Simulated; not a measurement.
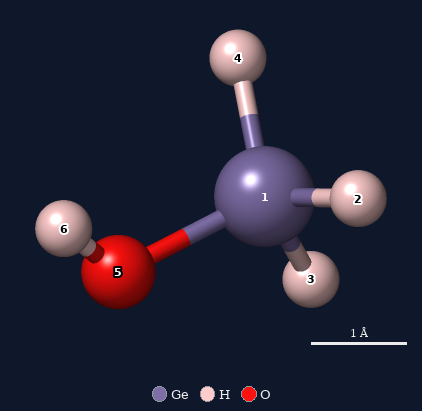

Fig. 1: The structure as given in the input (ball-and-stick view, seen at a tilt; atoms are numbered from 1 in the order of the input). Sticks mark near contacts.

## Run report: GeH$_{4}$O, molecular dynamics (part 1 of 2)

The run: molecular dynamics of GeH$_{4}$O. Method and program: RKS PBE0/def2-SVP.

It belongs to a series of runs on one base structure; here: dynamics from the last frame of an earlier run. Figures and captions count atoms from 1; the log counts them from 0 in places.

Input file
```yaml
crystal:
  periodic: [false, false, false]
  atoms:
    - { symbol: Ge, position_ang: [0.002049, -0.058357, 0.10509] }
    - { symbol: H, position_ang: [0.48849, -0.177209, 1.511959] }
    - { symbol: H, position_ang: [1.114368, 0.451301, -0.795945] }
    - { symbol: H, position_ang: [-1.269343, 0.805464, 0.081443] }
    - { symbol: O, position_ang: [-0.359028, -1.651055, -0.62158] }
    - { symbol: H, position_ang: [-1.139151, -2.119046, -0.302714] }
basis:
  gaussian: { orbitals: def2-SVP }
hamiltonian:
  xc: pbe0
md:
  timestep: 0.25
  n_steps: 100
  ensemble: nvt_nose_hoover
  temperature: 1500.0
  initial_velocities: maxwell_boltzmann
  seed: 590340
```

Run on 1 thread of Intel Xeon @ 2.50GHz (Skylake/Cascade Lake), 12 GiB of memory available, shared host.

Command:
```bash
dft run input.yaml --threads 1 --pin off --max-ram 2048MiB --backend cpu --events-out ev --progress --plain --runs-dir out
```

Output
```
Engine: dft, x86_64-unknown-linux-gnu
Functional definition: PBE0
  parameter a = 0.25
  parameter kappa = 0.804
  parameter beta = 0.06672455060314922
  exchange = (1 - a)*pbe_x(kappa = kappa, mu = beta*pi^2/3) + a*exact_x
  correlation = pbe_c(beta = beta)
700 factors; integrals over basis functions are off by at most 3.3e-4 eV
mean field evaluation 1: about -58608.5175 eV, gradient 4.8e1 eV
mean field evaluation 2: about -58598.8370 eV, gradient 8.5e1 eV
mean field evaluation 4: about -58612.3318 eV, gradient 1.8e0 eV
mean field evaluation 8: about -58612.3433 eV, gradient 5.1e-2 eV
mean field -58612.34332290 eV, -2153.9638882433 hartree, gradient 2.5e-5 eV, S^2 0.000000; 0 other end points of the search recorded, 0 dependent functions left out
the calculation of the forces begins
reference -58612.34334558 eV, -2153.9638890769 hartree; 22, 22 occupied and 44, 44 virtual orbitals, 700 factors
md step     0: t =     0.00 fs  T =  1500.0 K  F+E_penalty+E_count = -58612.34332290 eV  E_kin = 0.775560 eV  conserved = -58611.56776291 eV  (23 SCF iters)
these checks for a lower state are left out or cut short: starts, cluster_reference, orbital_swaps, neighbouring_geometries, increment
700 factors; integrals over basis functions are off by at most 3.4e-4 eV
mean field evaluation 16: about -58612.3365 eV, gradient 2.7e-3 eV
mean field -58612.34413806 eV, -2153.9639181997 hartree, gradient 6.0e-5 eV, S^2 0.000000; 0 other end points of the search recorded, 0 dependent functions left out
the calculation of the forces begins
reference -58612.34416082 eV, -2153.9639190363 hartree; 22, 22 occupied and 44, 44 virtual orbitals, 700 factors
md step     1: t =     0.25 fs  T =  1501.7 K  F+E_penalty+E_count = -58612.34413806 eV  E_kin = 0.776443 eV  conserved = -58611.56769551 eV  (25 SCF iters)
[... from here on the SCF iterations and repeated set-up lines of each step are left out, up to the last step ...]
md step     2: t =     0.50 fs  T =  1476.1 K  F+E_penalty+E_count = -58612.33077998 eV  E_kin = 0.763212 eV  conserved = -58611.56756762 eV  (24 SCF iters)
md step     3: t =     0.75 fs  T =  1426.7 K  F+E_penalty+E_count = -58612.30507387 eV  E_kin = 0.737673 eV  conserved = -58611.56740105 eV  (25 SCF iters)
md step     4: t =     1.00 fs  T =  1358.3 K  F+E_penalty+E_count = -58612.26948733 eV  E_kin = 0.702271 eV  conserved = -58611.56721683 eV  (25 SCF iters)
md step     5: t =     1.25 fs  T =  1276.1 K  F+E_penalty+E_count = -58612.22681472 eV  E_kin = 0.659788 eV  conserved = -58611.56702924 eV  (25 SCF iters)
md step     6: t =     1.50 fs  T =  1185.7 K  F+E_penalty+E_count = -58612.17992313 eV  E_kin = 0.613076 eV  conserved = -58611.56685216 eV  (25 SCF iters)
md step     7: t =     1.75 fs  T =  1092.5 K  F+E_penalty+E_count = -58612.13154435 eV  E_kin = 0.564859 eV  conserved = -58611.56669371 eV  (25 SCF iters)
md step     8: t =     2.00 fs  T =  1001.1 K  F+E_penalty+E_count = -58612.08413034 eV  E_kin = 0.517584 eV  conserved = -58611.56656046 eV  (25 SCF iters)
md step     9: t =     2.25 fs  T =   915.4 K  F+E_penalty+E_count = -58612.03974775 eV  E_kin = 0.473312 eV  conserved = -58611.56645700 eV  (25 SCF iters)
md step    10: t =     2.50 fs  T =   838.7 K  F+E_penalty+E_count = -58612.00000536 eV  E_kin = 0.433650 eV  conserved = -58611.56638458 eV  (25 SCF iters)
md step    11: t =     2.75 fs  T =   773.1 K  F+E_penalty+E_count = -58611.96601215 eV  E_kin = 0.399706 eV  conserved = -58611.56634572 eV  (25 SCF iters)
md step    12: t =     3.00 fs  T =   719.6 K  F+E_penalty+E_count = -58611.93834721 eV  E_kin = 0.372058 eV  conserved = -58611.56634056 eV  (25 SCF iters)
md step    13: t =     3.25 fs  T =   678.4 K  F+E_penalty+E_count = -58611.91705430 eV  E_kin = 0.350750 eV  conserved = -58611.56636881 eV  (25 SCF iters)
md step    14: t =     3.50 fs  T =   648.5 K  F+E_penalty+E_count = -58611.90165467 eV  E_kin = 0.335306 eV  conserved = -58611.56642801 eV  (25 SCF iters)
md step    15: t =     3.75 fs  T =   628.1 K  F+E_penalty+E_count = -58611.89119061 eV  E_kin = 0.324774 eV  conserved = -58611.56651323 eV  (25 SCF iters)
md step    16: t =     4.00 fs  T =   614.7 K  F+E_penalty+E_count = -58611.88430875 eV  E_kin = 0.317807 eV  conserved = -58611.56661689 eV  (25 SCF iters)
md step    17: t =     4.25 fs  T =   605.0 K  F+E_penalty+E_count = -58611.87939298 eV  E_kin = 0.312803 eV  conserved = -58611.56672637 eV  (25 SCF iters)
md step    18: t =     4.50 fs  T =   595.9 K  F+E_penalty+E_count = -58611.87476245 eV  E_kin = 0.308096 eV  conserved = -58611.56682533 eV  (24 SCF iters)
md step    19: t =     4.75 fs  T =   584.5 K  F+E_penalty+E_count = -58611.86893116 eV  E_kin = 0.302220 eV  conserved = -58611.56689450 eV  (23 SCF iters)
md step    20: t =     5.00 fs  T =   569.0 K  F+E_penalty+E_count = -58611.86091276 eV  E_kin = 0.294209 eV  conserved = -58611.56691320 eV  (24 SCF iters)
md step    21: t =     5.25 fs  T =   549.1 K  F+E_penalty+E_count = -58611.85052973 eV  E_kin = 0.283902 eV  conserved = -58611.56686514 eV  (24 SCF iters)
md step    22: t =     5.50 fs  T =   526.4 K  F+E_penalty+E_count = -58611.83864748 eV  E_kin = 0.272168 eV  conserved = -58611.56674518 eV  (23 SCF iters)
md step    23: t =     5.75 fs  T =   504.7 K  F+E_penalty+E_count = -58611.82723436 eV  E_kin = 0.260965 eV  conserved = -58611.56656536 eV  (24 SCF iters)
md step    24: t =     6.00 fs  T =   489.6 K  F+E_penalty+E_count = -58611.81915603 eV  E_kin = 0.253125 eV  conserved = -58611.56635753 eV  (24 SCF iters)
md step    25: t =     6.25 fs  T =   487.1 K  F+E_penalty+E_count = -58611.81766972 eV  E_kin = 0.251859 eV  conserved = -58611.56617003 eV  (24 SCF iters)
md step    26: t =     6.50 fs  T =   502.9 K  F+E_penalty+E_count = -58611.82568508 eV  E_kin = 0.260026 eV  conserved = -58611.56605414 eV  (24 SCF iters)
md step    27: t =     6.75 fs  T =   540.3 K  F+E_penalty+E_count = -58611.84498344 eV  E_kin = 0.279369 eV  conserved = -58611.56604844 eV  (25 SCF iters)
md step    28: t =     7.00 fs  T =   599.5 K  F+E_penalty+E_count = -58611.87564175 eV  E_kin = 0.309957 eV  conserved = -58611.56616350 eV  (25 SCF iters)
md step    29: t =     7.25 fs  T =   677.0 K  F+E_penalty+E_count = -58611.91587323 eV  E_kin = 0.350027 eV  conserved = -58611.56637844 eV  (25 SCF iters)
md step    30: t =     7.50 fs  T =   766.5 K  F+E_penalty+E_count = -58611.96234251 eV  E_kin = 0.396289 eV  conserved = -58611.56664872 eV  (24 SCF iters)
md step    31: t =     7.75 fs  T =   859.9 K  F+E_penalty+E_count = -58612.01083806 eV  E_kin = 0.444584 eV  conserved = -58611.56692238 eV  (24 SCF iters)
md step    32: t =     8.00 fs  T =   949.0 K  F+E_penalty+E_count = -58612.05706601 eV  E_kin = 0.490663 eV  conserved = -58611.56715547 eV  (24 SCF iters)
md step    33: t =     8.25 fs  T =  1026.7 K  F+E_penalty+E_count = -58612.09733075 eV  E_kin = 0.530854 eV  conserved = -58611.56732297 eV  (24 SCF iters)
md step    34: t =     8.50 fs  T =  1087.9 K  F+E_penalty+E_count = -58612.12894933 eV  E_kin = 0.562481 eV  conserved = -58611.56741704 eV  (24 SCF iters)
md step    35: t =     8.75 fs  T =  1129.5 K  F+E_penalty+E_count = -58612.15038342 eV  E_kin = 0.583996 eV  conserved = -58611.56744590 eV  (24 SCF iters)
md step    36: t =     9.00 fs  T =  1150.6 K  F+E_penalty+E_count = -58612.16114033 eV  E_kin = 0.594889 eV  conserved = -58611.56742500 eV  (24 SCF iters)
md step    37: t =     9.25 fs  T =  1151.7 K  F+E_penalty+E_count = -58612.16155167 eV  E_kin = 0.595471 eV  conserved = -58611.56737217 eV  (24 SCF iters)
md step    38: t =     9.50 fs  T =  1134.6 K  F+E_penalty+E_count = -58612.15251561 eV  E_kin = 0.586625 eV  conserved = -58611.56730041 eV  (24 SCF iters)
md step    39: t =     9.75 fs  T =  1101.6 K  F+E_penalty+E_count = -58612.13527869 eV  E_kin = 0.569587 eV  conserved = -58611.56721984 eV  (24 SCF iters)
md step    40: t =    10.00 fs  T =  1055.6 K  F+E_penalty+E_count = -58612.11127516 eV  E_kin = 0.545783 eV  conserved = -58611.56713505 eV  (23 SCF iters)
md step    41: t =    10.25 fs  T =   999.4 K  F+E_penalty+E_count = -58612.08203803 eV  E_kin = 0.516746 eV  conserved = -58611.56704758 eV  (25 SCF iters)
md step    42: t =    10.50 fs  T =   936.2 K  F+E_penalty+E_count = -58612.04916186 eV  E_kin = 0.484069 eV  conserved = -58611.56695640 eV  (25 SCF iters)
md step    43: t =    10.75 fs  T =   869.2 K  F+E_penalty+E_count = -58612.01429978 eV  E_kin = 0.449405 eV  conserved = -58611.56686074 eV  (23 SCF iters)
md step    44: t =    11.00 fs  T =   801.6 K  F+E_penalty+E_count = -58611.97916491 eV  E_kin = 0.414468 eV  conserved = -58611.56676016 eV  (23 SCF iters)
md step    45: t =    11.25 fs  T =   736.9 K  F+E_penalty+E_count = -58611.94551875 eV  E_kin = 0.381016 eV  conserved = -58611.56665756 eV  (23 SCF iters)
md step    46: t =    11.50 fs  T =   678.5 K  F+E_penalty+E_count = -58611.91512230 eV  E_kin = 0.350806 eV  conserved = -58611.56655801 eV  (23 SCF iters)
md step    47: t =    11.75 fs  T =   629.5 K  F+E_penalty+E_count = -58611.88964768 eV  E_kin = 0.325502 eV  conserved = -58611.56647048 eV  (23 SCF iters)
md step    48: t =    12.00 fs  T =   592.9 K  F+E_penalty+E_count = -58611.87054578 eV  E_kin = 0.306545 eV  conserved = -58611.56640514 eV  (23 SCF iters)
md step    49: t =    12.25 fs  T =   570.6 K  F+E_penalty+E_count = -58611.85889232 eV  E_kin = 0.295003 eV  conserved = -58611.56637167 eV  (23 SCF iters)
md step    50: t =    12.50 fs  T =   563.6 K  F+E_penalty+E_count = -58611.85524203 eV  E_kin = 0.291425 eV  conserved = -58611.56637768 eV  (23 SCF iters)
md step    51: t =    12.75 fs  T =   572.0 K  F+E_penalty+E_count = -58611.85952832 eV  E_kin = 0.295745 eV  conserved = -58611.56642447 eV  (23 SCF iters)
md step    52: t =    13.00 fs  T =   594.3 K  F+E_penalty+E_count = -58611.87105426 eV  E_kin = 0.307276 eV  conserved = -58611.56650483 eV  (23 SCF iters)
md step    53: t =    13.25 fs  T =   628.2 K  F+E_penalty+E_count = -58611.88860620 eV  E_kin = 0.324820 eV  conserved = -58611.56660396 eV  (23 SCF iters)
md step    54: t =    13.50 fs  T =   670.9 K  F+E_penalty+E_count = -58611.91068966 eV  E_kin = 0.346908 eV  conserved = -58611.56670006 eV  (22 SCF iters)
md step    55: t =    13.75 fs  T =   719.7 K  F+E_penalty+E_count = -58611.93585691 eV  E_kin = 0.372115 eV  conserved = -58611.56676991 eV  (22 SCF iters)
md step    56: t =    14.00 fs  T =   772.5 K  F+E_penalty+E_count = -58611.96304515 eV  E_kin = 0.399396 eV  conserved = -58611.56679767 eV  (22 SCF iters)
md step    57: t =    14.25 fs  T =   828.4 K  F+E_penalty+E_count = -58611.99180924 eV  E_kin = 0.428308 eV  conserved = -58611.56678063 eV  (22 SCF iters)
md step    58: t =    14.50 fs  T =   887.8 K  F+E_penalty+E_count = -58612.02234451 eV  E_kin = 0.459033 eV  conserved = -58611.56673445 eV  (22 SCF iters)
md step    59: t =    14.75 fs  T =   951.8 K  F+E_penalty+E_count = -58612.05523747 eV  E_kin = 0.492126 eV  conserved = -58611.56669107 eV  (22 SCF iters)
md step    60: t =    15.00 fs  T =  1021.3 K  F+E_penalty+E_count = -58612.09098604 eV  E_kin = 0.528047 eV  conserved = -58611.56668812 eV  (22 SCF iters)
md step    61: t =    15.25 fs  T =  1095.9 K  F+E_penalty+E_count = -58612.12944355 eV  E_kin = 0.566624 eV  conserved = -58611.56675335 eV  (22 SCF iters)
md step    62: t =    15.50 fs  T =  1173.3 K  F+E_penalty+E_count = -58612.16940655 eV  E_kin = 0.606647 eV  conserved = -58611.56689326 eV  (22 SCF iters)
md step    63: t =    15.75 fs  T =  1249.0 K  F+E_penalty+E_count = -58612.20852752 eV  E_kin = 0.645788 eV  conserved = -58611.56708869 eV  (22 SCF iters)
md step    64: t =    16.00 fs  T =  1316.9 K  F+E_penalty+E_count = -58612.24361153 eV  E_kin = 0.680889 eV  conserved = -58611.56730077 eV  (22 SCF iters)
md step    65: t =    16.25 fs  T =  1370.4 K  F+E_penalty+E_count = -58612.27120018 eV  E_kin = 0.708535 eV  conserved = -58611.56748566 eV  (22 SCF iters)
md step    66: t =    16.50 fs  T =  1403.6 K  F+E_penalty+E_count = -58612.28823867 eV  E_kin = 0.725701 eV  conserved = -58611.56760805 eV  (22 SCF iters)
md step    67: t =    16.75 fs  T =  1412.5 K  F+E_penalty+E_count = -58612.29262233 eV  E_kin = 0.730298 eV  conserved = -58611.56764891 eV  (22 SCF iters)
md step    68: t =    17.00 fs  T =  1395.4 K  F+E_penalty+E_count = -58612.28349803 eV  E_kin = 0.721470 eV  conserved = -58611.56760800 eV  (23 SCF iters)
md step    69: t =    17.25 fs  T =  1353.1 K  F+E_penalty+E_count = -58612.26129405 eV  E_kin = 0.699625 eV  conserved = -58611.56749904 eV  (23 SCF iters)
md step    70: t =    17.50 fs  T =  1288.6 K  F+E_penalty+E_count = -58612.22753651 eV  E_kin = 0.666267 eV  conserved = -58611.56734043 eV  (25 SCF iters)
md step    71: t =    17.75 fs  T =  1206.3 K  F+E_penalty+E_count = -58612.18455408 eV  E_kin = 0.623699 eV  conserved = -58611.56715451 eV  (25 SCF iters)
md step    72: t =    18.00 fs  T =  1111.5 K  F+E_penalty+E_count = -58612.13514190 eV  E_kin = 0.574695 eV  conserved = -58611.56696105 eV  (25 SCF iters)
md step    73: t =    18.25 fs  T =  1010.0 K  F+E_penalty+E_count = -58612.08225748 eV  E_kin = 0.522193 eV  conserved = -58611.56677637 eV  (25 SCF iters)
md step    74: t =    18.50 fs  T =   907.2 K  F+E_penalty+E_count = -58612.02877135 eV  E_kin = 0.469055 eV  conserved = -58611.56660923 eV  (25 SCF iters)
md step    75: t =    18.75 fs  T =   808.2 K  F+E_penalty+E_count = -58611.97729386 eV  E_kin = 0.417884 eV  conserved = -58611.56646752 eV  (24 SCF iters)
md step    76: t =    19.00 fs  T =   717.4 K  F+E_penalty+E_count = -58611.93005267 eV  E_kin = 0.370903 eV  conserved = -58611.56635538 eV  (25 SCF iters)
md step    77: t =    19.25 fs  T =   638.0 K  F+E_penalty+E_count = -58611.88882256 eV  E_kin = 0.329888 eV  conserved = -58611.56627426 eV  (25 SCF iters)
md step    78: t =    19.50 fs  T =   572.7 K  F+E_penalty+E_count = -58611.85489039 eV  E_kin = 0.296128 eV  conserved = -58611.56622447 eV  (25 SCF iters)
md step    79: t =    19.75 fs  T =   523.0 K  F+E_penalty+E_count = -58611.82904244 eV  E_kin = 0.270412 eV  conserved = -58611.56620598 eV  (25 SCF iters)
md step    80: t =    20.00 fs  T =   489.4 K  F+E_penalty+E_count = -58611.81156546 eV  E_kin = 0.253029 eV  conserved = -58611.56621773 eV  (25 SCF iters)
md step    81: t =    20.25 fs  T =   471.5 K  F+E_penalty+E_count = -58611.80226006 eV  E_kin = 0.243786 eV  conserved = -58611.56625839 eV  (25 SCF iters)
md step    82: t =    20.50 fs  T =   468.1 K  F+E_penalty+E_count = -58611.80046378 eV  E_kin = 0.242025 eV  conserved = -58611.56632591 eV  (25 SCF iters)
md step    83: t =    20.75 fs  T =   477.1 K  F+E_penalty+E_count = -58611.80508854 eV  E_kin = 0.246665 eV  conserved = -58611.56641713 eV  (25 SCF iters)
md step    84: t =    21.00 fs  T =   495.6 K  F+E_penalty+E_count = -58611.81467985 eV  E_kin = 0.256258 eV  conserved = -58611.56652672 eV  (25 SCF iters)
md step    85: t =    21.25 fs  T =   520.4 K  F+E_penalty+E_count = -58611.82750865 eV  E_kin = 0.269085 eV  conserved = -58611.56664668 eV  (25 SCF iters)
md step    86: t =    21.50 fs  T =   547.9 K  F+E_penalty+E_count = -58611.84170596 eV  E_kin = 0.283290 eV  conserved = -58611.56676571 eV  (25 SCF iters)
md step    87: t =    21.75 fs  T =   574.5 K  F+E_penalty+E_count = -58611.85544830 eV  E_kin = 0.297064 eV  conserved = -58611.56686878 eV  (25 SCF iters)
md step    88: t =    22.00 fs  T =   597.4 K  F+E_penalty+E_count = -58611.86719349 eV  E_kin = 0.308884 eV  conserved = -58611.56693859 eV  (25 SCF iters)
md step    89: t =    22.25 fs  T =   614.6 K  F+E_penalty+E_count = -58611.87594801 eV  E_kin = 0.317769 eV  conserved = -58611.56695846 eV  (25 SCF iters)
```

The PBE0/def2-SVP dynamics run behind this (6 atoms in its input) took 4.6 min (wall time) on one thread of Intel Xeon Platinum 8259CL (Skylake/Cascade Lake). The machine was shared, and the program was a development build.
